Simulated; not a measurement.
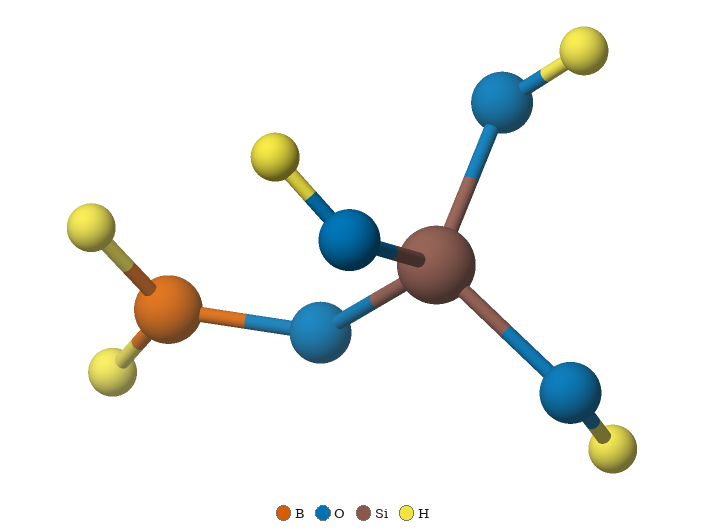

Computed geometry: PBE0-D4/def2-TZVP optimisation. Method: RKS PBE-D4/def2-TZVPP.

What does the calculation give?

The species is BH5O4Si (`BO[Si](O)(O)O`).
- dipole moment: 1.55 D
- HOMO energy (Kohn–Sham orbital): −6.98 eV
- LUMO energy (Kohn–Sham orbital): −1.61 eV
- HOMO–LUMO gap: 5.37 eV
- dispersion correction: −23.2 kJ/mol

Time and hardware: a run of the PBE-D4/def2-TZVPP single point behind this (11 atoms in its input) took 2.8 s of wall time on 4 threads of Arm Neoverse V1. The host was shared, so the time is rough. The program was a development build.
